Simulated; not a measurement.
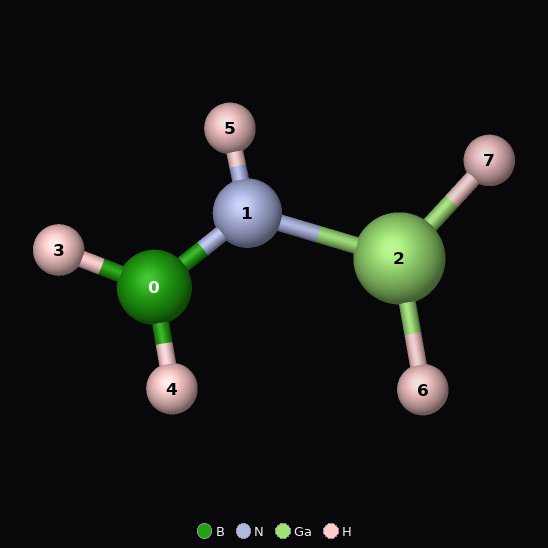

Starting geometry of the run. Atoms are numbered from 0, in the order of the input.

Input file:

```yaml
crystal:
  periodic: [false, false, false]
  atoms:
    - {symbol: B, position_ang: [-0.727586, 0.942984, -0.767421]}
    - {symbol: N, position_ang: [-0.464140, 0.159657, 0.362012]}
    - {symbol: Ga, position_ang: [0.966816, -1.005474, 0.543301]}
    - {symbol: H, position_ang: [-1.682462, 1.670425, -0.793699]}
    - {symbol: H, position_ang: [0.016813, 0.874285, -1.707052]}
    - {symbol: H, position_ang: [-1.108323, 0.239061, 1.136520]}
    - {symbol: H, position_ang: [1.936623, -1.099283, -0.670539]}
    - {symbol: H, position_ang: [1.062249, -1.781655, 1.896899]}
basis:
  gaussian: {orbitals: "6-31G*"}
hamiltonian: {xc: {name: r2SCAN}, dispersion: d4}
md: {timestep: 0.5 fs, n_steps: 30, ensemble: nve, temperature: 500, initial_velocities: maxwell_boltzmann, seed: 570}
```

It was started with:

```sh
dft run in.yaml --threads 2 --pin off --events-out ev --progress --plain --max-ram 4352MiB
```

Output (its end):

```
mean field -54616.86981725 eV, -2007.1329451401 hartree, gradient 8.0e-6 eV, S^2 0.000000; 1 other end points of the search recorded, 0 dependent functions left out
the calculation of the forces begins
reference -54616.86983131 eV, -2007.1329456567 hartree; 24, 24 occupied and 51, 51 virtual orbitals, 941 factors
md step    30: t =    15.00 fs  T =   310.4 K  F+E_penalty+E_count = -54616.89978460 eV  E_kin = 0.240708 eV  conserved = -54616.65907682 eV  (28 SCF iters)
Total energy: -54616.89979866 eV, -2007.1340469364 hartree
Atom 0 at    -0.740159     0.980527    -0.733584 Å, force     0.119408     0.366089    -1.268967 eV/Å
Atom 1 at    -0.436460     0.101361     0.307360 Å, force    -1.082485     0.748866     0.570842 eV/Å
Atom 2 at     0.959343    -1.003453     0.544214 Å, force     1.356768    -0.561270     0.394576 eV/Å
Atom 3 at    -1.688952     1.725770    -0.701369 Å, force     0.081506    -0.056024     0.263489 eV/Å
Atom 4 at    -0.049781     0.999147    -1.745526 Å, force    -0.180776    -0.170960     0.425499 eV/Å
Atom 5 at    -0.995683     0.235506     1.152452 Å, force    -0.035554    -0.178348    -0.180327 eV/Å
Atom 6 at     2.037197    -1.306194    -0.516285 Å, force    -0.073149     0.000773    -0.397902 eV/Å
Atom 7 at     1.189230    -1.483722     2.006280 Å, force    -0.185718    -0.149127     0.192791 eV/Å
Dipole moment:    -0.040173    -0.140527     0.265412 e Å
```

Self-consistency was reached.

The calculation behind this (8 atoms in its input) took 69 s of wall time on 2 threads of Arm Neoverse V1. The host was shared, and the program was a development build.
